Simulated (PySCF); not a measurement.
Run report: C6H9Cl, NMR shielding calculation

- system: C6H9Cl
- method: GIAO mPW1PW91/STO-3G NMR shielding, non-relativistic, gas phase (PySCF 2.14.0)

The geometry comes from this level: GFN2-xTB. It belongs to a series of runs on one base structure; here: mPW1PW91/STO-3G; aux def2-qzvpp-jkfit. Figures and captions count atoms from 1; the log counts them from 0 in places.

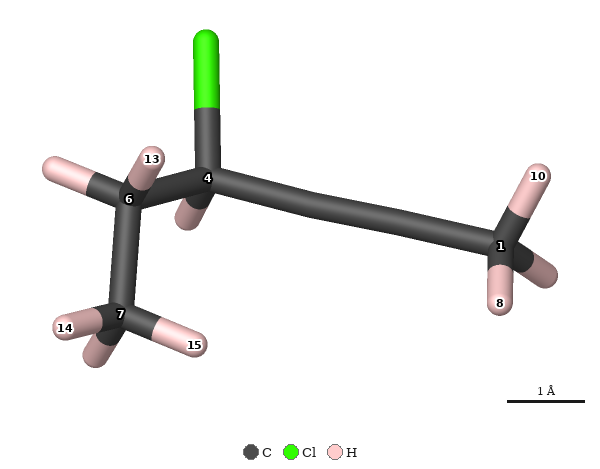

**Figure 1.** The input geometry (stick view, seen at a tilt; atoms are numbered from 1 in the order of the input). Bond lengths as drawn: C–C 1.20 to 1.53 Å, C–Cl 1.82 Å and C–H 1.09 Å.

Input file
```
{"job": {"kind": "nmr", "xc": "mPW1PW91", "basis": "STO-3G", "pop": true, "scf": {"aux": "def2-qzvpp-jkfit"}}, "charge": 0, "multiplicity": 1}
C      2.990278    -0.453967     0.778448
C      1.755679    -0.176126     0.081323
C      0.720170     0.026987    -0.489361
C     -0.500085     0.347626    -1.188494
Cl    -0.168371     1.747700    -2.296200
C     -1.638513     0.721288    -0.242059
C     -2.047436    -0.470155     0.617003
H      2.779347    -0.768368     1.800332
H      3.539140    -1.245275     0.268727
H      3.606105     0.444510     0.805072
H     -0.792983    -0.477564    -1.845057
H     -2.489255     1.064491    -0.833417
H     -1.313020     1.544337     0.396859
H     -2.843626    -0.183315     1.298841
H     -1.200665    -0.824632     1.199944
H     -2.404364    -1.288593    -0.004325
```

The first line tells a small driver script what to run in PySCF; the rest is the geometry in Å.

Hardware: 1 CPU thread, shared host.

Launch command:
```bash
OMP_NUM_THREADS=1 python <driver script> task.json out
```

The program's output
```
final grid: 127344 points
cycle   1  E = -686.3232667588  dE =  5.346e-01  |g| = 3.009e-01  |ddm| = 5.112e+00
cycle   2  E = -686.3369385354  dE = -1.367e-02  |g| = 2.843e-01  |ddm| = 9.721e-01
cycle   3  E = -686.3628315598  dE = -2.589e-02  |g| = 2.702e-02  |ddm| = 4.202e-01
cycle   4  E = -686.3628931465  dE = -6.159e-05  |g| = 2.511e-02  |ddm| = 5.358e-02
cycle   5  E = -686.3630545224  dE = -1.614e-04  |g| = 6.045e-03  |ddm| = 3.053e-02
cycle   6  E = -686.3630646529  dE = -1.013e-05  |g| = 8.979e-04  |ddm| = 7.179e-03
cycle   7  E = -686.3630649322  dE = -2.793e-07  |g| = 7.266e-05  |ddm| = 1.425e-03
cycle   8  E = -686.3630649341  dE = -1.976e-09  |g| = 1.167e-05  |ddm| = 1.399e-04
cycle   9  E = -686.3630649342  dE = -6.446e-11  |g| = 2.594e-06  |ddm| = 2.552e-05
converged SCF energy = -686.3630649342

GIAO shielding tensors (ppm)
atom      isotropic    diamagn.    paramagn.     s11        s22        s33       span
  0 C      221.666     245.063     -23.397    214.971    215.316    234.713     19.742
  1 C      162.717     267.934    -105.218    113.817    117.133    257.200    143.383
  2 C      173.622     268.136     -94.514    116.632    120.912    283.322    166.690
  3 C      184.263     245.783     -61.520    158.310    182.221    212.258     53.948
  4 Cl     938.685    1126.673    -187.989    823.292    879.361   1113.402    290.110
  5 C      204.913     242.988     -38.075    189.158    205.053    220.528     31.370
  6 C      216.356     244.970     -28.614    209.093    210.019    229.955     20.861
  7 H       31.581      30.495       1.086     26.172     29.231     39.341     13.169
  8 H       31.529      28.898       2.631     26.242     28.733     39.612     13.370
  9 H       31.469      29.027       2.442     26.100     28.969     39.339     13.239
 10 H       30.065      30.840      -0.775     25.395     28.457     36.343     10.948
 11 H       31.459      29.628       1.831     24.620     30.804     38.954     14.334
 12 H       31.344      31.709      -0.365     26.118     30.324     37.589     11.472
 13 H       32.001      29.633       2.369     26.572     28.206     41.226     14.655
 14 H       32.095      33.156      -1.062     25.879     31.789     38.615     12.736
 15 H       32.315      30.969       1.346     27.223     29.742     39.981     12.757
```

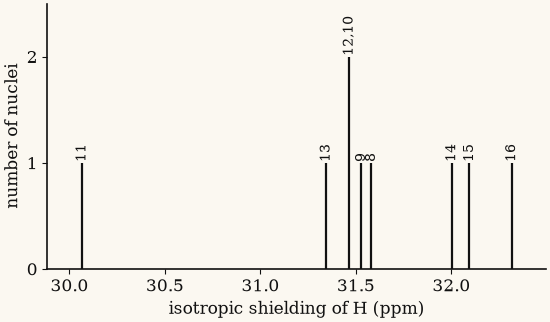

**Figure 2.** Isotropic shieldings of the hydrogen nuclei in this fixed geometry, labelled by atom number; shielding grows to the right, so chemical shift grows to the left. The least shielded is H11 (30.1 ppm), the most shielded H16 (32.3 ppm).

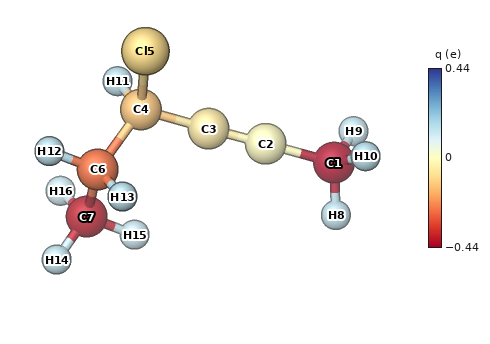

**Figure 3.** IAO charges, as the colour of each atom (ball-and-stick view, seen at a tilt; atoms are numbered from 1 in the order of the input). By element: C −0.42 to −0.01, Cl −0.08 and H +0.14 to +0.16 e.

Summary

- outcome: converged
- total energy: −686.363065 hartree
- HOMO: −5.93 eV
- LUMO: 2.99 eV
- dipole moment: 2.61 D
- isotropic shielding, C: 162.7 to 221.7 ppm
- isotropic shielding, Cl: 938.7 ppm
- isotropic shielding, H: 30.1 to 32.3 ppm
- wall time: 9.6 s
- peak memory: 0.41 GiB

Remarks

Settings chosen away from the usual ones: mPW1PW91/STO-3G; aux def2-qzvpp-jkfit.

Hardware: one thread of Arm Neoverse N1. The machine was shared with other jobs.
